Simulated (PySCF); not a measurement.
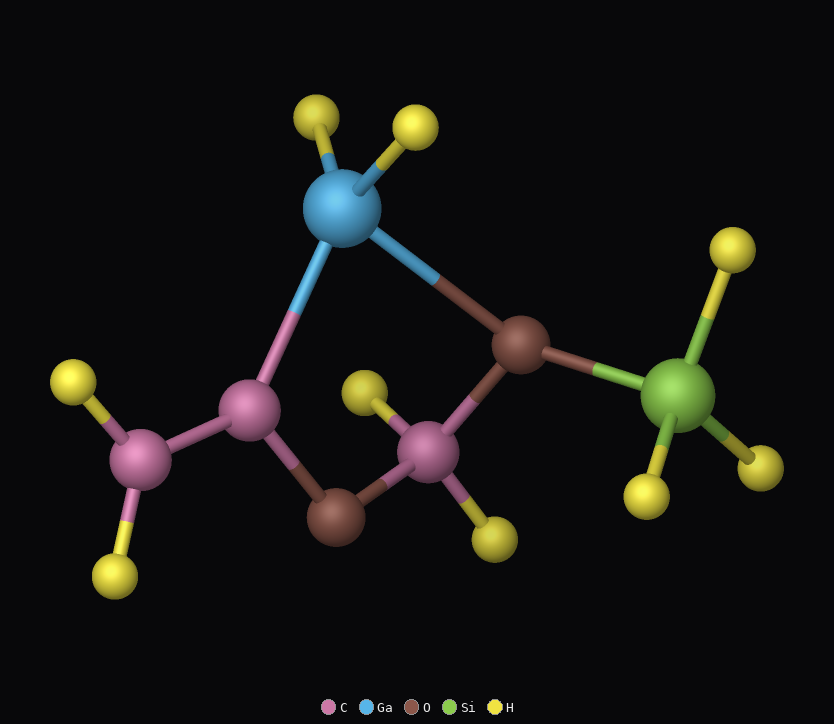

The geometry was computed by an optimisation with GFN2-xTB. No frequency run is at hand to confirm it as a minimum. Properties computed with ωB97X-D/def2-SVPD, gas phase (PySCF 2.14.0). Excitations: vertical, linear response.

Q: Estimate the lowest vertical singlet excitation.

A: 5.64 eV.

Q: What is the LUMO energy (Kohn–Sham orbital)?

A: 1.01 eV.

Q: Give the dipole moment at this level.

A: 2.85 D.

Q: What is the brightest of the 8 lowest singlets?

A: 6.40 eV.

The geometry is semi-empirical. Around Ga, Si such bond lengths and angles can be off by a tenth of an ångström or more and by several degrees, and values that hang on the shape move with them.

The TDDFT wB97X-D/def2-SVPD run behind this (16 atoms in its input) took 2.1 min of wall time on one thread of Arm Neoverse N1, with a peak memory of 1 GiB. The host was shared with other jobs, which can slow a run.
